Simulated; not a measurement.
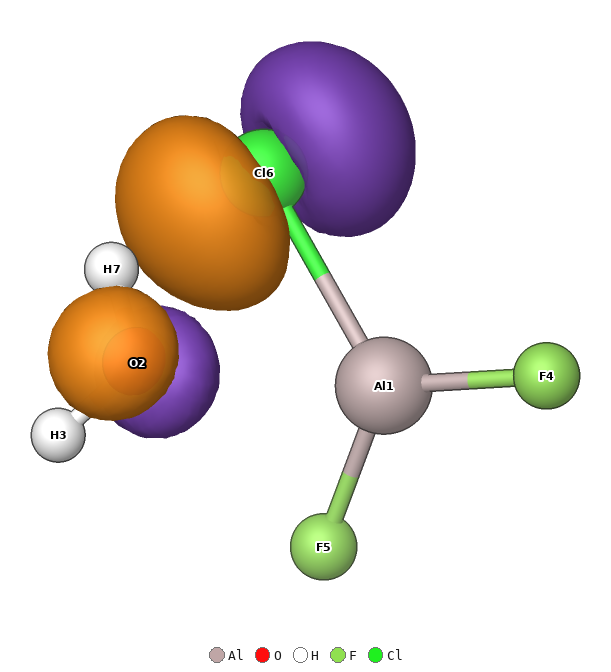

The picture shows: AlClF2···H2O. The HOMO at ±0.2 Å⁻³ᐟ² (orange and purple are the two phases), seen at a tilt.

Not at a stationary point (largest force 1.6 eV/Å).

All numbers below come from RKS PBE0-D4/def2-mTZVP.

Input file:

```
crystal:
  periodic: [false, false, false]
  atoms:
    - { symbol: Al, position_ang: [0.0, 0.0, 0.0] }
    - { symbol: O, position_ang: [0.0, 0.0, 2.13] }
    - { symbol: H, position_ang: [-0.9095, -0.2814, 2.4671] }
    - { symbol: F, position_ang: [1.4635, 0.0, -0.845] }
    - { symbol: F, position_ang: [-1.4635, 0.0, -0.845] }
    - { symbol: Cl, position_ang: [0.1134, 2.3983, 0.7978] }
    - { symbol: H, position_ang: [0.0597, 1.263, 1.9417] }
basis:
  gaussian: { orbitals: def2-mTZVP }
hamiltonian:
  xc: pbe0
  dispersion: d4
relax:
  f_tol: 0.15
  max_steps: 25
  restrain:
    - { distance: [0, 5], at: 2.23, k: 30.0 }
    - { distance: [6, 1], at: 1.01, k: 30.0 }
    - { distance: [0, 1], at: 2.98, k: 30.0 }
    - { distance: [6, 5], at: 2.57, k: 30.0 }
output:
  orbitals: {}
```

Launched as:

```sh
dft run input.yaml --threads 4 --pin off --max-ram 5120MiB --backend cpu --events-out ev --progress --plain --runs-dir out
```

The fields are those of the run's last geometry, not of the input's.

> Describe this orbital and give its energy.

Its weight (Hirshfeld) is mainly on Cl6 (about 70 %) and O2 (about 25 %); largely a lone pair of Cl6. Its energy is −9.57 eV.

The PBE0-D4/def2-mTZVP relaxation behind this (7 atoms in its input) needed 23 s on 4 threads of Intel Xeon Platinum 8259CL (Skylake/Cascade Lake), with a peak memory of 0.27 GiB. The host was shared with other jobs. The program was a development build.
